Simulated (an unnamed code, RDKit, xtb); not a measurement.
# C4H8: ranking a sample of isomers

A sample of isomers of C4H8 is drawn. Aim: find which of them has the lowest free energy at 298.15 K, then its properties. The sample is small against all isomers, and the most stable one of this formula need not be in it.

The funnel: GFN2-xTB relaxations, single points with a density functional, relaxations at PBE-D3(BJ)/def2-SVP, harmonic vibrations, and a last energy at a higher level. All values are calculated.

### Step 1. Candidates

Isomers were taken from a list of plausible structures; this is a sample, not all of them. That gives 3 candidates.

Candidates are built by distance geometry, with a force field where one applies, in up to four conformers (letters a to d).

### Step 2. First filter: tight binding

All 3 starts are relaxed the same way. One of them, c709a (taken from a list of positional isomers, embedded by distance geometry and MMFF94), in full:

File start.xyz:

```xyz
12
c709a
C      1.954627    -0.815849     0.540309
C      1.030684    -0.151826    -0.463874
C      0.450291     1.062763    -0.423373
C      0.510496     1.994757     0.723877
H      2.087295    -0.235101     1.477057
H      1.521077    -1.772022     0.867926
H      2.942963    -1.003786     0.061829
H      0.913665    -0.787784    -1.374458
H     -0.198233     1.319941    -1.262594
H     -0.486286     2.197518     1.170257
H      0.952043     2.986091     0.390223
H      1.115637     1.694885     1.560081
```

Launch:

```bash
$ xtb start.xyz --gfn 2 --opt
```

Log, cut to the lines that bear on the results:

```text
* xtb version 6.7.1
[...]
          :  # basis functions                  24          :
[...]
          :  # electrons                        24          :
[...]
          :  Hamiltonian                  GFN2-xTB          :
[...]
          :  net charge                          0          :
          :  unpaired electrons                  0          :
[...]
   *** convergence criteria satisfied after 9 iterations ***
[...]
   *** GEOMETRY OPTIMIZATION CONVERGED AFTER 6 ITERATIONS ***
[...]
   *** convergence criteria satisfied after 3 iterations ***
[...]
         ::                     SUMMARY                     ::
         :::::::::::::::::::::::::::::::::::::::::::::::::::::
         :: total energy             -12.609957646203 Eh    ::
         :: gradient norm              0.000171053436 Eh/a0 ::
         :: HOMO-LUMO gap              5.283042622362 eV    ::
         ::.................................................::
         :: SCC energy               -12.833290014563 Eh    ::
         :: -> isotropic ES            0.002714960298 Eh    ::
         :: -> anisotropic ES          0.004249258914 Eh    ::
         :: -> anisotropic XC          0.009404159650 Eh    ::
         :: -> dispersion             -0.005284920193 Eh    ::
         :: repulsion energy           0.223332368360 Eh    ::
         :: add. restraining           0.000000000000 Eh    ::
         :: total charge              -0.000000000000 e     ::
         :::::::::::::::::::::::::::::::::::::::::::::::::::::
[...]
        12        2.0000           -0.3819829             -10.3943 (HOMO)
        13                         -0.1878347              -5.1112 (LUMO)
[...]
     #   Z          covCN         q      C6AA      α(0)
     1   6          3.754    -0.100    22.471     6.759
     2   6          2.886    -0.042    29.039     8.835
     3   6          2.886    -0.042    29.040     8.835
     4   6          3.754    -0.100    22.471     6.760
     5   1          0.925     0.039     2.468     2.457
     6   1          0.925     0.040     2.448     2.447
     7   1          0.925     0.040     2.446     2.446
     8   1          0.925     0.023     2.685     2.562
     9   1          0.925     0.023     2.685     2.562
    10   1          0.925     0.040     2.447     2.446
    11   1          0.925     0.040     2.446     2.446
    12   1          0.925     0.039     2.468     2.457
[...]
     #   Z sym  total        # sym  WBO       # sym  WBO       # sym  WBO
 ---------------------------------------------------------------------------
     1   6      3.998 --     2      1.038     5      0.981     6      0.972
                             7      0.971
     2   6      3.991 --     3      1.926     1      1.038     8      0.968
     3   6      3.991 --     2      1.926     4      1.038     9      0.968
     4   6      3.998 --     3      1.038    12      0.981    10      0.972
                            11      0.972
     5   1      0.999 --     1      0.981
     6   1      0.998 --     1      0.972
     7   1      0.998 --     1      0.971
     8   1      0.999 --     2      0.968
     9   1      0.999 --     3      0.968
    10   1      0.998 --     4      0.972
    11   1      0.998 --     4      0.972
[...]
molecular dipole:
                 x           y           z       tot (Debye)
 q only:        0.053       0.019       0.115
   full:        0.056       0.020       0.122       0.344
molecular quadrupole (traceless):
[...]
          | TOTAL ENERGY              -12.609957646203 Eh   |
          | GRADIENT NORM               0.000171053436 Eh/α |
          | HOMO-LUMO GAP               5.283042622362 eV   |
           -------------------------------------------------
[...]
```

### Step 3. Distinct minima at GFN2-xTB

3 of the 3 relaxations converged. 3 distinct structures remain:

```
label  start  SMILES after     spin  energy (kcal/mol)
c985a  drawn       C=C(C)C  singlet                0.0
c312a  drawn       C/C=C/C  singlet                0.7
c709a  drawn       C/C=C\C  singlet                2.2
```

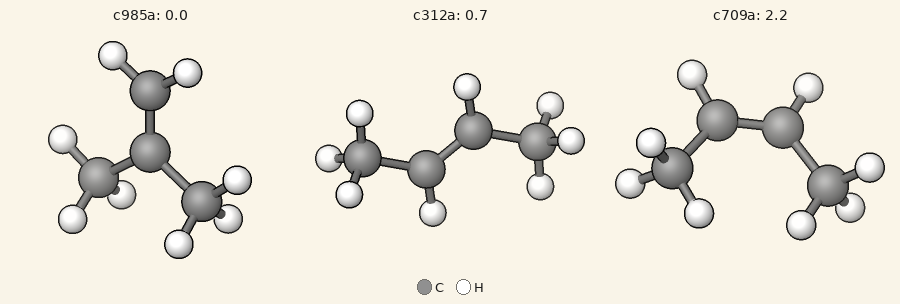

The 3 lowest minima that did not fall apart, with their GFN2-xTB energies in kcal/mol.

### Step 4. Single points on the low minima

A choice of the minima (the low ones first, few conformers of a pattern, up to a cap) and the lowest that fell apart get a single point at r2SCAN-D4/def2-SVP on the tight-binding geometry, and one at HF/STO-3G for comparison. Some singlets are also tried as triplets at the same geometry (label ending in t). The first, c985a:

File input.yaml:

```yaml
crystal:
  periodic: [false, false, false]
  atoms:
    - {symbol: C, position_ang: [0.251447, -0.783205, 0.318336]}
    - {symbol: C, position_ang: [0.951739, 0.338249, 0.281704]}
    - {symbol: C, position_ang: [2.266231, 0.444136, -0.429972]}
    - {symbol: C, position_ang: [0.488933, 1.599051, 0.946358]}
    - {symbol: H, position_ang: [-0.693459, -0.846784, 0.830950]}
    - {symbol: H, position_ang: [0.591934, -1.684124, -0.163326]}
    - {symbol: H, position_ang: [2.541965, -0.501596, -0.888416]}
    - {symbol: H, position_ang: [3.050189, 0.736280, 0.268684]}
    - {symbol: H, position_ang: [2.214611, 1.207745, -1.205658]}
    - {symbol: H, position_ang: [-0.461042, 1.450677, 1.452277]}
    - {symbol: H, position_ang: [0.372179, 2.392513, 0.208365]}
    - {symbol: H, position_ang: [1.226198, 1.933330, 1.675840]}
basis:
  gaussian: {orbitals: def2-SVP}
hamiltonian: {xc: r2scan, dispersion: d4}
scf: {lower_state_search: off}
output: {orbitals: {seedname: orbitals}}
```

Launch:

```bash
$ dft run input.yaml --threads 2 --pin off --max-ram 5220MiB --events-out events.jsonl --progress --plain --runs-dir runs
```

Log, cut to the lines that bear on the results:

```text
Warning: RAYON_NUM_THREADS=2 ignored (pool sized by the plan → 2); use --threads N
Functional definition: r2SCAN
  name "r2SCAN"
[...]
1096 factors; their error is unknown
[...]
mean field -4272.19856428 eV, -157.0004014370 hartree, gradient 2.8e-6 eV, S^2 0.000000; 0 other end points of the search recorded, 0 dependent functions left out
reference -4272.19857380 eV, -157.0004017869 hartree; 16, 16 occupied and 80, 80 virtual orbitals, 1096 factors
Total energy: -4272.24804978 eV, -157.0022199956 hartree
Checks for a lower state left out: stability, starts, cluster_reference, orbital_swaps, neighbouring_geometries, increment
```

Run time: 1.3 s. Hardware: 2 threads of Arm Neoverse V2, shared host.

Relative energies in kcal/mol, each column from its lowest structure that stays in one piece:

| label | SMILES | spin | GFN2-xTB | HF/STO-3G | r2SCAN-D4/def2-SVP |
| --- | --- | --- | --- | --- | --- |
| c985a | C=C(C)C | singlet | 0.0 | 0.2 | 0.0 |
| c312a | C/C=C/C | singlet | 0.7 | 0.0 | 0.7 |
| c709a | C/C=C\C | singlet | 2.2 | 1.6 | 1.6 |
| c985at | C=C(C)C | triplet | – | – | 98.2 |
| c312at | C/C=C/C | triplet | – | – | 99.0 |

### Step 5. Third filter: density-functional geometries

3 candidates are relaxed at PBE-D3(BJ)/def2-SVP (chosen among the lowest in one piece). The first, c985a:

input.yaml, as its differences from that of step 4:

```diff
@@ -17,4 +17,5 @@
   gaussian: {orbitals: def2-SVP}
-hamiltonian: {xc: r2scan, dispersion: d4}
+total_charge: 0
+hamiltonian: {xc: {name: PBE}, dispersion: d3bj}
 scf: {lower_state_search: off}
-output: {orbitals: {seedname: orbitals}}
+relax: {f_tol: 0.003}
```

Launch:

```bash
$ dft run input.yaml --threads 2 --pin off --max-ram 5220MiB --events-out events.jsonl --progress --plain --runs-dir runs
```

Log, cut to the lines that bear on the results:

```text
Warning: RAYON_NUM_THREADS=2 ignored (pool sized by the plan → 2); use --threads N
[...]
Functional definition: PBE
  name "PBE"
[...]
1096 factors; their error is unknown
[...]
mean field -4268.84414213 eV, -156.8771286970 hartree, gradient 8.0e-6 eV, S^2 0.000000; 0 other end points of the search recorded, 0 dependent functions left out
[...]
reference -4268.84417194 eV, -156.8771297924 hartree; 16, 16 occupied and 80, 80 virtual orbitals, 1096 factors
relax step   1: F+E_penalty+E_count = -4269.06102324 eV  Δ(F+E_penalty+E_count) = +0.000e0 eV  max|allowed force component| = 1.055e0 eV/Å  Δτ_max = 0.0000 Å  (16 SCF iters, accepted)
[...]
relax step   5: F+E_penalty+E_count = -4269.15874834 eV  Δ(F+E_penalty+E_count) = -5.875e-5 eV  max|allowed force component| = 1.253e-2 eV/Å  Δτ_max = 0.0028 Å  (13 SCF iters, accepted)
[...]
Atom 3 at     0.479380     1.603708     0.952657 Å, force    -0.000173    -0.000073    -0.000107 eV/Å
Atom 4 at    -0.725181    -0.861610     0.850474 Å, force     0.000263    -0.000379    -0.000100 eV/Å
Atom 5 at     0.596822    -1.721019    -0.174800 Å, force    -0.000333     0.000037     0.000153 eV/Å
Atom 6 at     2.563932    -0.520598    -0.909919 Å, force     0.000235    -0.000390    -0.000205 eV/Å
Atom 7 at     3.084145     0.741818     0.259426 Å, force     0.000137    -0.000054    -0.000031 eV/Å
Atom 8 at     2.238774     1.218381    -1.229204 Å, force    -0.000335     0.000057    -0.000252 eV/Å
Atom 9 at    -0.492999     1.466650     1.463662 Å, force    -0.000451     0.000043    -0.000003 eV/Å
Atom 10 at     0.371347     2.429316     0.215548 Å, force     0.000109     0.000298    -0.000053 eV/Å
Atom 11 at     1.220039     1.956337     1.703444 Å, force    -0.000054    -0.000290     0.000269 eV/Å
Dipole moment:     0.067014     0.107618    -0.003798 e Å
Checks for a lower state left out: stability, starts, cluster_reference, orbital_swaps, neighbouring_geometries, increment
```

Run time: 5.1 s. Hardware: 2 threads of Arm Neoverse V2, shared host.

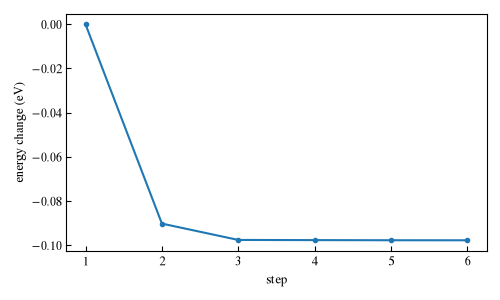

Energy along the run, all evaluated steps.

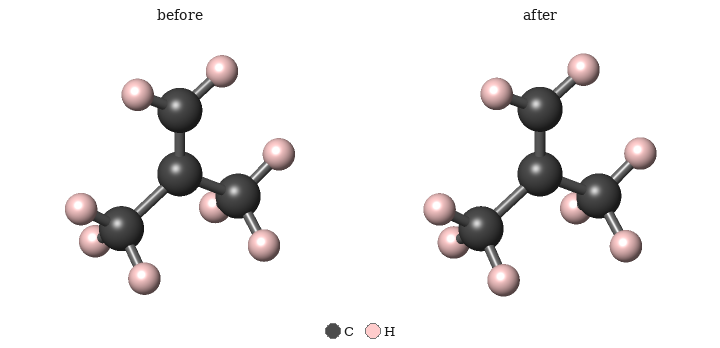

Before and after, at one scale.

After the run. Bond lengths: C1–C2 1.349 Å, C2–C3 1.507 Å, C2–C4 1.507 Å, C1–H5 1.102 Å, C1–H6 1.102 Å, C3–H7 1.107 Å, C3–H8 1.112 Å, C3–H9 1.112 Å, C4–H10 1.107 Å, C4–H11 1.112 Å, C4–H12 1.112 Å. Some angles: C1–C2–C3 122.2°, C1–C2–C4 122.2°, C3–C2–C4 115.7°, C2–C1–H5 121.4°, C2–C1–H6 121.4°, C2–C3–H7 112.2°, C2–C3–H8 111.0°, C2–C3–H9 111.0°, C2–C4–H10 112.2°, C2–C4–H11 111.0°.

### Step 6. After refinement

| label | spin | r2SCAN-D4/def2-SVP (kcal/mol) | PBE-D3(BJ)/def2-SVP, relaxed (kcal/mol) | time |
| --- | --- | --- | --- | --- |
| c985a | singlet | 0.0 | 0.0 | 5.1 s |
| c312a | singlet | 0.7 | 0.4 | 4.2 s |
| c709a | singlet | 1.6 | 1.1 | 5.1 s |

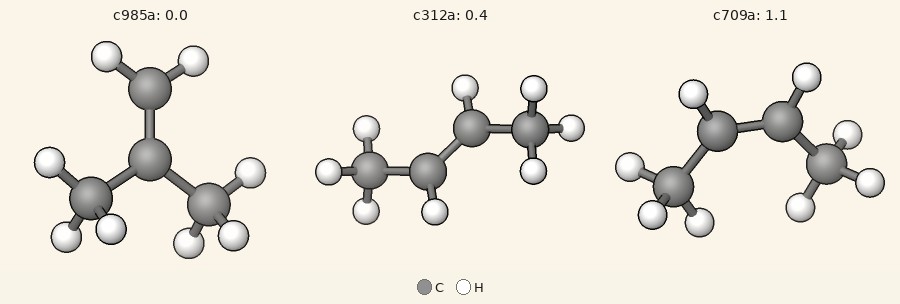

The relaxed structures, with energies at PBE-D3(BJ)/def2-SVP in kcal/mol.

### Step 7. Vibrations and thermal terms

The lowest few go on as finalists. Harmonic vibrations at PBE-D3(BJ)/def2-SVP test each finalist and give the zero-point energy and the thermal terms. The first, c985a:

File input.yaml:

```yaml
crystal:
  periodic: [false, false, false]
  atoms:
    - symbol: C
      position_ang: [0.239207, -0.804411, 0.320892]
    - symbol: C
      position_ang: [0.952251, 0.340039, 0.281029]
    - symbol: C
      position_ang: [2.273208, 0.437661, -0.438068]
    - symbol: C
      position_ang: [0.479380, 1.603708, 0.952657]
    - symbol: H
      position_ang: [-0.725181, -0.861610, 0.850474]
    - symbol: H
      position_ang: [0.596822, -1.721019, -0.174800]
    - symbol: H
      position_ang: [2.563932, -0.520598, -0.909919]
    - symbol: H
      position_ang: [3.084145, 0.741818, 0.259426]
    - symbol: H
      position_ang: [2.238774, 1.218381, -1.229204]
    - symbol: H
      position_ang: [-0.492999, 1.466650, 1.463662]
    - symbol: H
      position_ang: [0.371347, 2.429316, 0.215548]
    - symbol: H
      position_ang: [1.220039, 1.956337, 1.703444]
basis:
  gaussian:
    orbitals: def2-SVP
hamiltonian:
  xc: pbe
  dispersion: d3bj
scf:
  lower_state_search: "off"
phonons: {}
```

Launch:

```bash
$ dft run input.yaml --threads 2 --pin off --max-ram 5220MiB --events-out events.jsonl --progress --plain --runs-dir runs
```

Log, cut to the lines that bear on the results:

```text
Warning: RAYON_NUM_THREADS=2 ignored (pool sized by the plan → 2); use --threads N
Functional definition: PBE
  name "PBE"
[...]
1096 factors; their error is unknown
[...]
mean field -4268.94463267 eV, -156.8808216559 hartree, gradient 7.9e-6 eV, S^2 0.000000; 0 other end points of the search recorded, 0 dependent functions left out
[...]
reference -4268.94466277 eV, -156.8808227622 hartree; 16, 16 occupied and 80, 80 virtual orbitals, 1096 factors
[...]
1096 factors; their error is unknown
mean field -4268.94444834 eV, -156.8808148819 hartree, gradient 6.9e-7 eV, S^2 0.000000; 0 other end points of the search recorded, 0 dependent functions left out
[...]
reference -4268.94447844 eV, -156.8808159882 hartree; 16, 16 occupied and 80, 80 virtual orbitals, 1096 factors
[...]
1096 factors; their error is unknown
[...]
Atom 6 at     2.563932    -0.520598    -0.909919 Å, force     0.000237    -0.000403    -0.000211 eV/Å
Atom 7 at     3.084145     0.741818     0.259426 Å, force     0.000145    -0.000053    -0.000023 eV/Å
Atom 8 at     2.238774     1.218381    -1.229204 Å, force    -0.000331     0.000052    -0.000253 eV/Å
Atom 9 at    -0.492999     1.466650     1.463662 Å, force    -0.000449     0.000044    -0.000004 eV/Å
Atom 10 at     0.371347     2.429316     0.215548 Å, force     0.000111     0.000290    -0.000045 eV/Å
Atom 11 at     1.220039     1.956337     1.703444 Å, force    -0.000036    -0.000286     0.000282 eV/Å
Dipole moment:     0.067014     0.107619    -0.003797 e Å
Vibrations: 169.48 209.65 374.02 425.30 430.67 675.33 816.49 870.95 921.07 950.75 970.55 1033.26 1049.71 1254.47 1336.90 1348.34 1367.42 1389.49 1399.61 1408.55 1420.77 1683.47 2951.25 2955.99 3018.90 3020.08 3070.28 3073.28 3074.29 3166.35 cm⁻¹, zero-point energy 2.841511 eV
Checks for a lower state left out: stability, starts, cluster_reference, orbital_swaps, neighbouring_geometries, increment
```

It took 54 s on 2 threads of Arm Neoverse V2, shared host; peak memory 0.14 GiB.

(Part 1 of 2 ends here.)
